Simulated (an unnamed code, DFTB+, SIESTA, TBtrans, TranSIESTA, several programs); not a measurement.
# Green-function transport: H2 in line between two Pt chains (relaxed at zero bias, lead layers held), part 5 of 5

Aim: how much does the transmission of H2 in line between two Pt chains (relaxed at zero bias, lead layers held) hang on the level of theory? The current runs along the third cell vector; the first and last atoms are layers of the leads.

SIESTA 5.4.2, the unnamed code, TranSIESTA 5.4.2, TBtrans 5.4.2 and DFTB+ 25.1; PBE, numerical atomic orbitals (DZP), PseudoDojo norm-conserving files converted to PSML; other levels are named step by step (the session's first sound run).

So far, transmission at the Fermi level: step 3 (the same cell by plane waves, PBE) 1.12; step 6 (TBtrans, PBE PseudoDojo norm-conserving, case PBE, DZP) 0.940; step 8 (TBtrans, PBE PseudoDojo norm-conserving, case basis SZ) 0.992; step 10 (DFTB+, GFN1-xTB Hamiltonian of the periodic, case GFN1-xTB) 0.160.

## Step 12: Transmission at zero bias, case GFN2-xTB

Level of this step: GFN2-xTB Hamiltonian of the periodic cell between leads' self-energies (DFTB+).

File run.py:

```python
import json, re
import numpy as np
from numpy.linalg import inv, eigh, eigvalsh

Ha = 27.211386
n_lead, slices = 4, [0, 4, 10]      # atoms of a principal layer; first atom of each slice of the device
order = list(range(14))      # atoms of the device by height
energies = np.arange(-2.0125, 2.0125 + 1e-9, 0.025)
eta, temperature, mesh, align = 0.0001, 300, (1, 1), True


def read(path):
    """Blocks (atom, neighbour, cell, matrix) of hamreal1.dat or overreal.dat."""
    words = re.sub(r'#.*', '', open(path).read()).split()
    n = int(words[0])
    norb = [int(w) for w in words[3:1 + 3 * n:3]]
    blocks, i = [], 1 + 3 * n
    while i < len(words):
        a, b, cell = int(words[i]) - 1, int(words[i + 2]) - 1, [int(w) for w in words[i + 3:i + 6]]
        m = np.array(words[i + 6:i + 6 + norb[a] * norb[b]], float).reshape(norb[a], norb[b])
        blocks.append((a, b, cell, m))
        i += 6 + m.size
    return np.r_[0, np.cumsum(norb)], blocks


def matrix(data, k, R):
    """The block between cell 0 and cell R along the current, at wave vector k across it."""
    at, blocks = data
    M = np.zeros((at[-1], at[-1]), complex)
    for a, b, c, m in blocks:
        phase = np.exp(2j * np.pi * (k[0] * c[0] + k[1] * c[1]))
        if c[2] == R:
            M[at[a]:at[a + 1], at[b]:at[b + 1]] += m * phase
        if c[2] == -R and a != b:      # a pair of unlike atoms is listed once
            M[at[b]:at[b + 1], at[a]:at[a + 1]] += m.T * phase.conjugate()
    return M


def fermi_level(folder):
    return float(re.search(r'Fermi level:.*H +(\S+) eV', open(folder + '/detailed.out').read())[1])


def surface(a0, a1):
    es, e, a, b = a0.copy(), a0.copy(), a1[0].copy(), a1[1].copy()
    for _ in range(200):
        g = inv(e)
        ag, bg = a @ g, b @ g
        es, e = es - ag @ b, e - ag @ b - bg @ a
        a, b = -ag @ a, -bg @ b
        if abs(a).max() < 1e-11:
            break
    return inv(es)


files = {f: [read(f'{f}/{x}') for x in ('hamreal1.dat', 'overreal.dat')] for f in ('lead', 'device')}
fermi = fermi_level('device')
at = files['device'][0][0]
cut = [np.concatenate([np.arange(at[a], at[a + 1]) for a in order[i:j]]) for i, j in zip(slices, slices[1:] + [len(order)])]
points = [(i, j) for i in range(mesh[0]) for j in range(mesh[1]) if (i, j) <= (-i % mesh[0], -j % mesh[1])]
weights = [(1 if (i, j) == (-i % mesh[0], -j % mesh[1]) else 2) / (mesh[0] * mesh[1]) for i, j in points]
T, N, top, tail, dropped = np.zeros(len(energies)), np.zeros(len(energies)), np.zeros((3, len(energies))), 0.0, 0.0
for (i, j), w in zip(points, weights):
    k = (i / mesh[0], j / mesh[1])
    H, S = Ha * matrix(files['device'][0], k, 0), matrix(files['device'][1], k, 0)
    (H0, H1, H2), (S0, S1) = [Ha * matrix(files['lead'][0], k, R) for R in range(3)], [matrix(files['lead'][1], k, R) for R in range(2)]
    n = len(H0)
    shift = np.mean(np.diag(H)[:n] - np.diag(H0)).real if align else fermi - fermi_level('lead')
    H0, H1, zero = H0 + shift * S0, H1 + shift * S1, fermi_level('lead') + shift
    tail = max(tail, abs(H2).max())
    dropped = max([dropped] + [abs(H[np.ix_(a, b)]).max() for a, b in zip(cut, cut[2:])])
    for m, e in enumerate(energies):
        z = zero + e + 1j * eta
        a0, up, down = z * S0 - H0, z * S1 - H1, z * S1.conj().T - H1.conj().T
        sl, sr = down @ surface(a0, (down, up)) @ up, up @ surface(a0, (up, down)) @ down
        gl, gr = 1j * (sl - sl.conj().T), 1j * (sr - sr.conj().T)
        A = (zero + e) * S - H
        g = g1 = inv(A[np.ix_(cut[0], cut[0])] - sl)
        for a, b in zip(cut, cut[1:]):
            v = A[np.ix_(a, b)]
            g = inv(A[np.ix_(b, b)] - v.conj().T @ g @ v - (sr if b is cut[-1] else 0))
            g1 = -g1 @ v @ g
        x, u = eigh(gl)
        root = u * np.sqrt(x.clip(0))
        t = eigvalsh(root.conj().T @ g1 @ gr @ g1.conj().T @ root)[::-1].clip(0)
        bulk = inv(a0 - sl - sr)
        T[m] += w * t.sum()
        N[m] += w * np.trace(gl @ bulk @ gr @ bulk.conj().T).real
        top[:, m] += w * t[:3]

print(f'orbitals: device {at[-1]}, principal layer {n}; slices {len(cut)}; k points {len(points)}')
print(f'Fermi level of the device cell {fermi:.4f} eV; shift of the lead {shift:.4f} eV; zero of energy (Fermi level of the lead) {zero:.4f} eV')
print(f'largest element left out: past the next layer of the lead {tail:.1e} eV, between slices {dropped:.1e} eV')
print('  E-E_F (eV)   T (one spin)   channels   three largest eigenchannels')
for row in zip(energies, T, N, *top):
    print('%10.3f  %12.4e  %9.4f  %10.3e %10.3e %10.3e' % row)
kT = 8.617333e-5 * temperature
fine = np.linspace(energies[0], energies[-1], 6001)
y = np.exp(np.interp(fine, energies, np.log(T + 1e-30)))
f = 1 / (1 + np.exp(np.clip(fine / kT, -200, 200)))
G = np.trapezoid(y * f * (1 - f) / kT, fine)
seebeck = -np.trapezoid(y * f * (1 - f) / kT * fine, fine) / (G * temperature) * 1e6
print(f'conductance at {temperature} K: {G:.5g} G0 a cell; thermopower {seebeck:.4g} uV/K')
json.dump(dict(E=energies.tolist(), T=T.tolist(), N=N.tolist(), top=top.tolist(), G=G, seebeck=seebeck, tail=tail, dropped=dropped,
               shift=shift, orbitals=int(at[-1]), lead=n), open('result.json', 'w'))
```

File device/dftb_in.hsd:

```
Geometry = GenFormat {
  <<< "geo.gen"
}
Hamiltonian = xTB {
  Method = "GFN2-xTB"
  SccTolerance = 1e-06
  MaxSccIterations = 300
  Mixer = Broyden {
    MixingParameter = 0.1
  }
  Filling = Fermi {
    Temperature [K] = 300
  }
  KPointsAndWeights = SupercellFolding {
    1 0 0
    0 1 0
    0 0 2
    0.0 0.0 0.0
  }
  ReadInitialCharges = Yes
}
Options {
  ReadChargesAsText = Yes
  WriteRealHS = Yes
}
ParserOptions {
  ParserVersion = 14
}
```

Command:

```
$ (cd lead && OMP_NUM_THREADS=1 dftb+ > dump.out)
$ (cd device && OMP_NUM_THREADS=1 dftb+ > dump.out)
$ OMP_NUM_THREADS=1 python run.py
```

The program printed:

```text
orbitals: device 110, principal layer 36; slices 3; k points 1
Fermi level of the device cell -8.2981 eV; shift of the lead 0.3517 eV; zero of energy (Fermi level of the lead) -8.3034 eV
largest element left out: past the next layer of the lead 9.7e-06 eV, between slices 1.0e-06 eV
  E-E_F (eV)   T (one spin)   channels   three largest eigenchannels
    -2.013    3.1307e-01     0.9997   3.131e-01  1.071e-16  9.625e-17
    -1.988    3.1317e-01     0.9997   3.132e-01  1.209e-16  1.090e-16
    -1.963    3.1299e-01     0.9997   3.130e-01  6.781e-17  5.348e-17
    -1.938    3.1260e-01     0.9997   3.126e-01  1.146e-16  7.891e-17
    -1.913    3.1205e-01     0.9997   3.121e-01  7.013e-17  6.371e-17
[... further lines left out ...]
     1.912    7.4974e-01     0.9999   7.497e-01  1.912e-16  1.360e-16
     1.937    7.5076e-01     0.9999   7.508e-01  2.069e-16  1.982e-16
     1.962    7.5179e-01     0.9999   7.518e-01  2.171e-16  8.329e-17
     1.987    7.5283e-01     0.9999   7.528e-01  2.057e-16  1.663e-16
     2.012    7.5387e-01     0.9999   7.539e-01  2.199e-16  1.943e-16
conductance at 300 K: 0.57597 G0 a cell; thermopower 6.905 uV/K
```

One spin. The transmission by energy, zero at the Fermi level:

```csv
energy (eV),transmission
-1.9875,0.313
-1.7625,0.309
-1.5125,0.320
-1.2625,0.399
-1.0875,0.981
-1.0125,0.0331
-0.7875,1.02
-0.7625,0.985
-0.5125,0.616
-0.2625,0.355
-0.0375,0.677
-0.0125,0.604
0.2375,0.699
0.5125,0.726
0.7375,0.727
0.9875,0.727
1.2375,0.729
1.4875,0.734
1.7375,0.743
1.9875,0.753
```

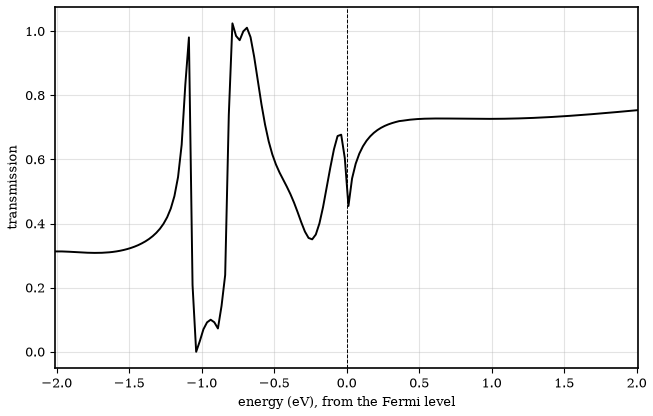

Transmission, plotted against energy.

The conductance is 0.576 G0, 0.61 times that of the case PBE, DZP. At the Fermi level one eigenchannel carries it, with T = 0.53.

## Step 13: The ladder of levels

This step: transmission of one junction over levels of basis, functional and code (several programs post-processed).

The levels are set side by side. They share one geometry, unless a row names other leads, so they differ by the settings that each row names.

Times from shared hosts. Ladder, by row:

```csv
level,program,"T at E_F, sum over listed spins",conductance (G0),r.m.s. of T(E) from the first row,"core-minutes, all zero-bias steps"
plane waves,unnamed code,1.125,-,0,3.74
"PBE, DZP",TBtrans,0.94,0.9412,0.1243,-
basis SZ,TBtrans,0.9921,0.9919,0.117,-
GFN1-xTB,DFTB+,0.1604,0.1604,0.7853,-
GFN2-xTB,DFTB+,0.5293,0.576,0.4747,-
```

1e-10 stands for smaller values and for energies where a level's lead has no channel. The transmission by energy, zero at the Fermi level:

```csv
energy (eV),plane waves,"PBE, DZP",basis SZ,GFN1-xTB,GFN2-xTB
-2.0000,1.02,1.00,0.987,0.205,0.313
-1.7500,1.03,1.03,0.966,0.285,0.309
-1.5500,0.998,1.04,0.954,0.368,0.316
-1.5000,1.00,1.04,0.952,0.356,0.322
-1.2500,0.976,1.04,0.958,0.212,0.410
-1.0000,0.944,1.04,0.987,0.144,0.0516
-0.7500,0.962,1.01,1.00,0.132,0.979
-0.5000,1.03,0.949,0.987,0.139,0.600
-0.4500,1.71,0.937,0.983,0.141,0.548
-0.2500,1.06,0.911,0.979,0.148,0.353
0.0000,1.12,0.940,0.992,0.160,0.529
0.1000,1.14,0.970,0.999,0.167,0.629
0.2500,0.946,1.05,0.831,0.173,0.702
0.3000,0.879,1.09,0.916,0.173,0.711
0.5000,0.913,0.805,0.999,0.174,0.726
0.7000,0.899,1.07,1.01,0.202,0.728
0.7500,0.894,0.851,0.994,0.221,0.727
1.0000,0.914,0.936,0.979,0.103,0.727
1.2500,0.941,0.978,0.968,0.119,0.729
1.5000,0.960,0.995,0.963,0.387,0.735
1.6000,0.967,0.998,0.962,0.510,0.738
1.7500,0.975,1.000,0.963,0.426,0.743
2.0000,0.985,0.999,0.965,0.292,0.753
```

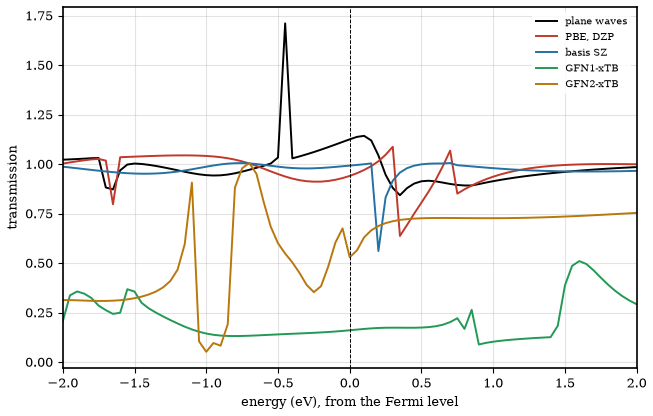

Transmission against energy.

## Step 14: Results

| Property | Result |
| --- | --- |
| conductance, PBE, DZP | 0.941 G₀ |
| conductance, basis SZ | 0.992 G₀ |
| conductance, GFN1-xTB | 0.160 G₀ |
| conductance, GFN2-xTB | 0.576 G₀ |
| largest force component left on a free atom in the relaxation shown, at its settings | 0.0312 eV/Å |

What this shows: GFN2-xTB (0.35 eV) needed a shift of over 0.3 eV to line the lead's levels up with the cell's. The conductance is 0.941 G0 by PBE, DZP and spans 0.160 (GFN1-xTB) to 0.992 G0 (basis SZ) over the 4 levels of the ladder counted here; side tests aren't counted. So the choice decides the result. In the case PBE, DZP the junction passes 24 % of what the lead's channels allow. Among the ladder's rungs, within 10 % of the conductance by PBE, DZP is basis SZ, a match at the Fermi level that need not hold over the whole curve. Plane waves give T(E_F) = 1.12 against 0.940 by PBE, DZP, a ratio of 0.84; the plane-wave run is a periodic cell with wider smearing, so basis and boundary both enter. No spin polarisation was allowed, although thin structures of Pt can carry moments. A band edge of the lead lies within 0.04 eV of the Fermi level in the case GFN2-xTB, so small shifts move those values. The plane-wave run warns that its end layers differ from a bulk lead by over 25 meV. The leads are evenly spaced chains of single atoms, an idealisation: real ones can dimerise or buckle, and some carry moments. The tight-binding rungs are rough beside density functional theory. Spin-orbit coupling is left out. Of the session's 15 records, 3 are not shown: repeated electrode runs and relaxations, cycles of the same form as earlier ones, some side tests of settings, or summaries that rest on unsound runs.

[Logs are printed without paths, hosts, clocks, repeated set-up lines and the standing remarks that a program may print on its own settings, such as how far it seeks lower states.]

[Hosts, paths, dates, database ids (printed as entryN), source tags and the programs' standing remarks are cut or masked in the printed files.]

[The hand estimate by Mott's formula is printed only where it lies within 25 % of the full integral.]
